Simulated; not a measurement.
Geometry relaxation of CH$_{6}$OSSi$_{2}$ (part 1 of 2)

The run: geometry relaxation of CH$_{6}$OSSi$_{2}$. Method and program: RKS PBE-D4/def2-SVP.

It belongs to a series of runs on one base structure; here: end point B relaxed.

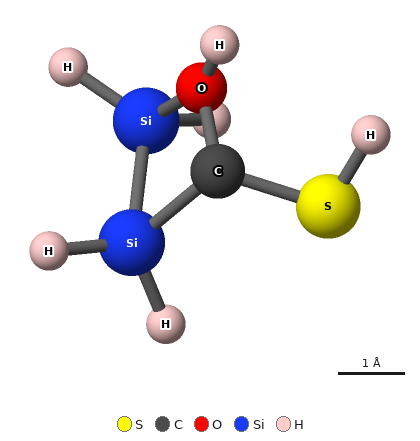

Fig. 1: The starting structure (ball-and-stick view, seen at a tilt).

**The input**
```yaml
crystal:
  periodic: [false, false, false]
  atoms:
    - { symbol: S, position_ang: [-0.7056, 2.152, -0.0786] }
    - { symbol: C, position_ang: [0.4331, 0.8206, 0.2136] }
    - { symbol: O, position_ang: [-0.015, -0.0525, 1.301] }
    - { symbol: Si, position_ang: [-0.5183, -1.3564, 0.4761] }
    - { symbol: Si, position_ang: [0.5436, -0.494, -1.1928] }
    - { symbol: H, position_ang: [-0.7648, 2.6945, 1.1597] }
    - { symbol: H, position_ang: [0.33909, 0.41771, 2.097] }
    - { symbol: H, position_ang: [-0.0379, -2.6174, 1.0514] }
    - { symbol: H, position_ang: [-2.0706, -1.2782, 0.459] }
    - { symbol: H, position_ang: [1.9276, -0.9999, -1.3823] }
    - { symbol: H, position_ang: [-0.1878, -0.153, -2.4206] }
basis:
  gaussian: { orbitals: def2-SVP }
hamiltonian:
  xc: pbe
  dispersion: d4
relax:
  f_tol: 0.02
  max_steps: 50
output:
  orbitals: {}
```

Machine: 2 threads of Arm Neoverse V1, 24 GiB of memory available, shared host.

Launch command:
```bash
dft run input.yaml --threads 2 --pin off --max-ram 3072MiB --backend cpu --events-out ev --progress --plain --runs-dir out
```

**The program's output**
```
The last accepted step is kept in [file] (removed where the run ends without a failure and the disk answers)
Engine: dft, aarch64-unknown-linux-gnu
Functional definition: PBE
  parameter kappa = 0.804
  parameter beta = 0.06672455060314922
  exchange = pbe_x(kappa = kappa, mu = beta*pi^2/3)
  correlation = pbe_c(beta = beta)
1246 factors; their error is unknown
mean field evaluation 1: about -29734.1975 eV, gradient 5.2e1 eV
mean field evaluation 2: about -29689.6792 eV, gradient 1.2e2 eV
mean field evaluation 4: about -29740.3099 eV, gradient 1.2e1 eV
mean field evaluation 8: about -29740.5958 eV, gradient 2.6e-1 eV
mean field evaluation 16: about -29740.4996 eV, gradient 2.9e-4 eV
mean field -29740.49962654 eV, -1092.9432024406 hartree, gradient 2.1e-5 eV, S^2 0.000000; 0 other end points of the search recorded, 0 dependent functions left out
the calculation of the forces begins
reference -29740.49966293 eV, -1092.9432037778 hartree; 32, 32 occupied and 80, 80 virtual orbitals, 1246 factors
relax step   1: F+E_penalty+E_count = -29740.83734846 eV  Δ(F+E_penalty+E_count) = +0.000e0 eV  max|allowed force component| = 4.938e0 eV/Å  Δτ_max = 0.0000 Å  (29 SCF iters, accepted)
these checks for a lower state are left out or cut short: starts, cluster_reference, orbital_swaps, neighbouring_geometries, increment
1246 factors; their error is unknown
mean field -29741.39115437 eV, -1092.9759654842 hartree, gradient 2.2e-5 eV, S^2 0.000000; 0 other end points of the search recorded, 0 dependent functions left out
[... from here on the field's lines of each further geometry are left out, up to the last ...]
relax step   2: F+E_penalty+E_count = -29741.72648881 eV  Δ(F+E_penalty+E_count) = -8.891e-1 eV  max|allowed force component| = 2.629e0 eV/Å  Δτ_max = 0.2000 Å  (34 SCF iters, accepted)
relax step   3: F+E_penalty+E_count = -29742.16741907 eV  Δ(F+E_penalty+E_count) = -4.409e-1 eV  max|allowed force component| = 9.918e-1 eV/Å  Δτ_max = 0.1950 Å  (30 SCF iters, accepted)
relax step   4: F+E_penalty+E_count = -29742.31091968 eV  Δ(F+E_penalty+E_count) = -1.435e-1 eV  max|allowed force component| = 8.082e-1 eV/Å  Δτ_max = 0.2000 Å  (29 SCF iters, accepted)
relax step   5: F+E_penalty+E_count = -29742.45665750 eV  Δ(F+E_penalty+E_count) = -1.457e-1 eV  max|allowed force component| = 6.716e-1 eV/Å  Δτ_max = 0.2000 Å  (30 SCF iters, accepted)
relax step   6: F+E_penalty+E_count = -29742.63216784 eV  Δ(F+E_penalty+E_count) = -1.755e-1 eV  max|allowed force component| = 1.809e0 eV/Å  Δτ_max = 0.1950 Å  (36 SCF iters, accepted)
relax step   7: F+E_penalty+E_count = -29742.79793791 eV  Δ(F+E_penalty+E_count) = -1.658e-1 eV  max|allowed force component| = 2.177e0 eV/Å  Δτ_max = 0.1982 Å  (36 SCF iters, accepted)
relax step   8: F+E_penalty+E_count = -29742.96985481 eV  Δ(F+E_penalty+E_count) = -1.719e-1 eV  max|allowed force component| = 2.392e0 eV/Å  Δτ_max = 0.1970 Å  (35 SCF iters, accepted)
relax step   9: F+E_penalty+E_count = -29743.26655474 eV  Δ(F+E_penalty+E_count) = -2.967e-1 eV  max|allowed force component| = 1.042e0 eV/Å  Δτ_max = 0.2000 Å  (35 SCF iters, accepted)
relax step  10: F+E_penalty+E_count = -29743.36022381 eV  Δ(F+E_penalty+E_count) = -9.367e-2 eV  max|allowed force component| = 4.833e-1 eV/Å  Δτ_max = 0.2000 Å  (36 SCF iters, accepted)
relax step  11: F+E_penalty+E_count = -29743.42081457 eV  Δ(F+E_penalty+E_count) = -6.059e-2 eV  max|allowed force component| = 7.588e-1 eV/Å  Δτ_max = 0.0933 Å  (31 SCF iters, accepted)
relax step  12: F+E_penalty+E_count = -29743.44744801 eV  Δ(F+E_penalty+E_count) = -2.663e-2 eV  max|allowed force component| = 4.439e-1 eV/Å  Δτ_max = 0.1999 Å  (34 SCF iters, accepted)
relax step  13: F+E_penalty+E_count = -29743.46735977 eV  Δ(F+E_penalty+E_count) = -1.991e-2 eV  max|allowed force component| = 9.758e-1 eV/Å  Δτ_max = 0.1905 Å  (31 SCF iters, accepted)
relax step  14: F+E_penalty+E_count = -29743.50228310 eV  Δ(F+E_penalty+E_count) = -3.492e-2 eV  max|allowed force component| = 4.738e-1 eV/Å  Δτ_max = 0.1860 Å  (30 SCF iters, accepted)
relax step  15: F+E_penalty+E_count = -29743.52955648 eV  Δ(F+E_penalty+E_count) = -2.727e-2 eV  max|allowed force component| = 2.753e-1 eV/Å  Δτ_max = 0.1912 Å  (36 SCF iters, accepted)
relax step  16: F+E_penalty+E_count = -29743.54439825 eV  Δ(F+E_penalty+E_count) = -1.484e-2 eV  max|allowed force component| = 3.455e-1 eV/Å  Δτ_max = 0.1711 Å  (31 SCF iters, accepted)
relax step  17: F+E_penalty+E_count = -29743.55811636 eV  Δ(F+E_penalty+E_count) = -1.372e-2 eV  max|allowed force component| = 1.912e-1 eV/Å  Δτ_max = 0.0691 Å  (30 SCF iters, accepted)
relax step  18: F+E_penalty+E_count = -29743.56863581 eV  Δ(F+E_penalty+E_count) = -1.052e-2 eV  max|allowed force component| = 1.255e-1 eV/Å  Δτ_max = 0.0989 Å  (29 SCF iters, accepted)
relax step  19: F+E_penalty+E_count = -29743.57504736 eV  Δ(F+E_penalty+E_count) = -6.412e-3 eV  max|allowed force component| = 2.098e-1 eV/Å  Δτ_max = 0.1050 Å  (30 SCF iters, accepted)
relax step  20: F+E_penalty+E_count = -29743.58104420 eV  Δ(F+E_penalty+E_count) = -5.997e-3 eV  max|allowed force component| = 2.551e-1 eV/Å  Δτ_max = 0.1142 Å  (30 SCF iters, accepted)
relax step  21: F+E_penalty+E_count = -29743.58180037 eV  Δ(F+E_penalty+E_count) = -7.562e-4 eV  max|allowed force component| = 4.669e-1 eV/Å  Δτ_max = 0.0718 Å  (31 SCF iters, accepted)
relax step  22: F+E_penalty+E_count = -29743.58787160 eV  Δ(F+E_penalty+E_count) = -6.071e-3 eV  max|allowed force component| = 2.117e-1 eV/Å  Δτ_max = 0.0228 Å  (32 SCF iters, accepted)
relax step  23: F+E_penalty+E_count = -29743.58982542 eV  Δ(F+E_penalty+E_count) = -1.954e-3 eV  max|allowed force component| = 1.450e-1 eV/Å  Δτ_max = 0.0424 Å  (31 SCF iters, accepted)
relax step  24: F+E_penalty+E_count = -29743.59207347 eV  Δ(F+E_penalty+E_count) = -2.248e-3 eV  max|allowed force component| = 6.456e-2 eV/Å  Δτ_max = 0.0529 Å  (30 SCF iters, accepted)
relax step  25: F+E_penalty+E_count = -29743.59282836 eV  Δ(F+E_penalty+E_count) = -7.549e-4 eV  max|allowed force component| = 3.624e-2 eV/Å  Δτ_max = 0.0512 Å  (30 SCF iters, accepted)
relax step  26: F+E_penalty+E_count = -29743.59328961 eV  Δ(F+E_penalty+E_count) = -4.612e-4 eV  max|allowed force component| = 5.215e-2 eV/Å  Δτ_max = 0.0261 Å  (31 SCF iters, accepted)
relax step  27: F+E_penalty+E_count = -29743.59345021 eV  Δ(F+E_penalty+E_count) = -1.606e-4 eV  max|allowed force component| = 2.467e-2 eV/Å  Δτ_max = 0.0185 Å  (30 SCF iters, accepted)
the calculation of the forces begins
reference -29743.28947842 eV, -1093.0457276061 hartree; 32, 32 occupied and 80, 80 virtual orbitals, 1246 factors
relax step  28: F+E_penalty+E_count = -29743.59349725 eV  Δ(F+E_penalty+E_count) = -4.704e-5 eV  max|allowed force component| = 1.056e-2 eV/Å  Δτ_max = 0.0110 Å  (31 SCF iters, accepted)
1246 factors; their error is unknown
mean field evaluation 224: about -29743.3740 eV, gradient 1.7e0 eV
```

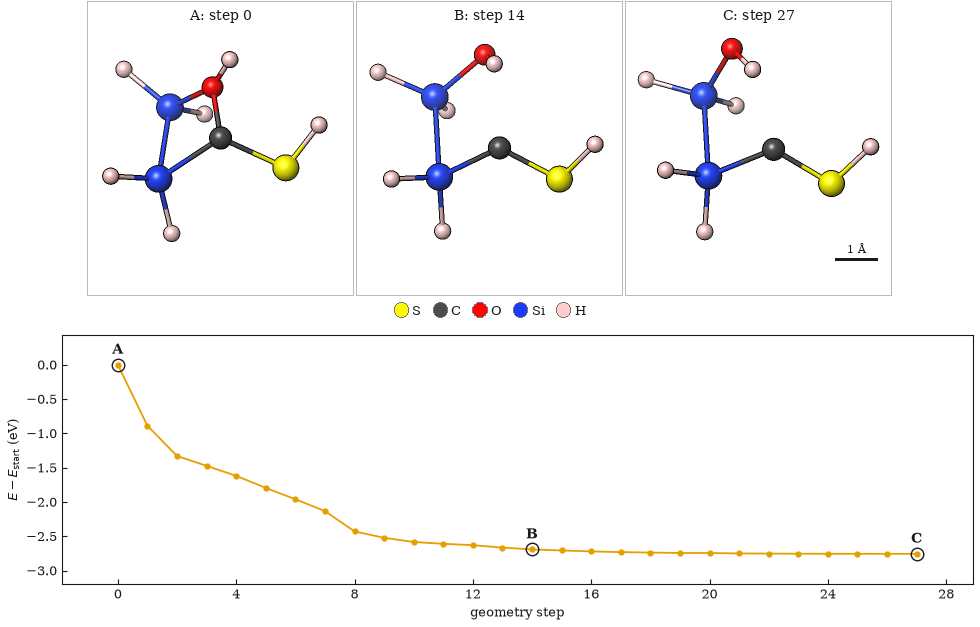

Fig. 2: Frames of the relaxation (ball-and-stick view, seen at a tilt) above the curves, on which the letters mark them (the first geometry is step 0 here and step 1 in the log).

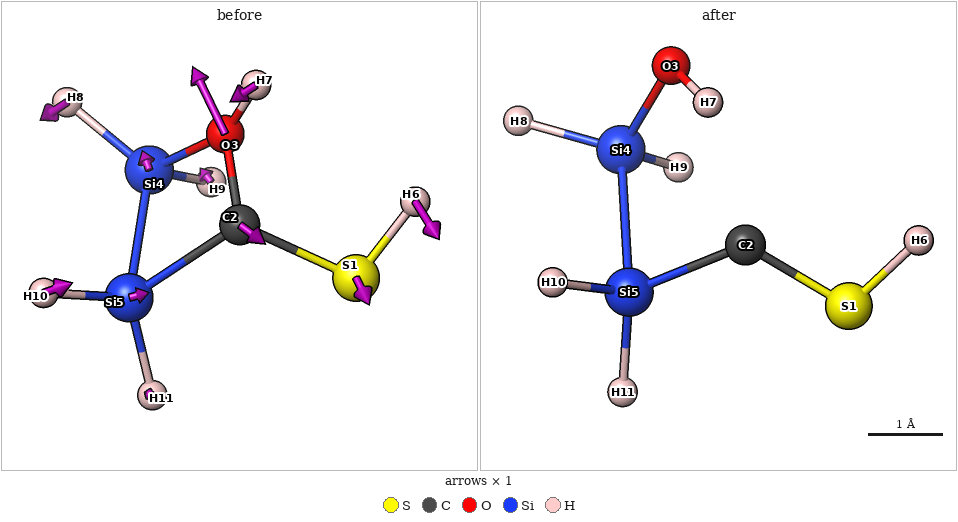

Fig. 3: Before (left) and after (right) the relaxation, at one scale (ball-and-stick view, seen at a tilt). The pink arrows give the displacements, at true length. The atom that moves furthest after the best rigid fit is O3 (1.07 Å). Largest moves by element: O 1.07 Å, H 0.76 Å, S 0.49 Å, C 0.47 Å, Si 0.32 Å. Distances before and after: C2–O3 1.465 → 2.865 Å, Si4–Si5 2.158 → 2.387 Å, S1–C2 1.776 → 1.646 Å, C2–Si5 1.928 → 1.861 Å. Bonds break: C2–O3 (1.46 → 2.87 Å). Among the angles that change: Si4–O3–H7 154.3° → 106.6°, C2–Si5–Si4 71.3° → 89.1°, O3–Si4–Si5 85.4° → 100.8°. After 27 geometry steps the energy has fallen by 2.756 eV. Largest force component: 4.9 eV/Å at the start, 0.011 eV/Å at the end. (Atoms are counted from 1 in the order of the input.)

```
mean field -29743.28944131 eV, -1093.0457262424 hartree, gradient 2.2e-5 eV, S^2 0.000000; 1 other end points of the search recorded, 0 dependent functions left out
the calculation of the forces begins
reference -29743.28947842 eV, -1093.0457276061 hartree; 32, 32 occupied and 80, 80 virtual orbitals, 1246 factors
Total energy: -29743.59353436 eV, -1093.0569014559 hartree
Atom 0 at    -0.562276     2.532774    -0.422023 Å, force     0.007860    -0.010558     0.008853 eV/Å
Atom 1 at     0.325977     1.229707     0.050696 Å, force    -0.005220     0.009810    -0.009582 eV/Å
Atom 2 at     0.014756    -0.775811     2.073191 Å, force     0.004446     0.003878     0.008275 eV/Å
Atom 3 at    -0.581850    -1.556051     0.710610 Å, force    -0.002899    -0.002744    -0.006373 eV/Å
Atom 4 at     0.458449    -0.285884    -1.021889 Å, force    -0.001331    -0.000727     0.005964 eV/Å
Atom 5 at    -0.569788     3.338623     0.718359 Å, force    -0.000738    -0.000538    -0.002922 eV/Å
Atom 6 at     0.343468     0.116725     1.770611 Å, force    -0.004747    -0.004798    -0.003815 eV/Å
Atom 7 at    -0.193894    -3.009547     0.715003 Å, force    -0.000249     0.004409    -0.001439 eV/Å
Atom 8 at    -2.081681    -1.468611     0.562590 Å, force     0.002649     0.000473     0.000794 eV/Å
Atom 9 at     1.917449    -0.655139    -1.057706 Å, force    -0.000403     0.000809    -0.000586 eV/Å
Atom 10 at    -0.127219    -0.333377    -2.415943 Å, force     0.000631    -0.000014     0.000832 eV/Å
Dipole moment:    -0.142083     0.410777    -0.329597 e Å
```

The PBE-D4/def2-SVP relaxation behind this (11 atoms in its input) took 81 s of wall time on 2 threads of Arm Neoverse V1. The machine was shared, so the time is rough. The program was a development build.
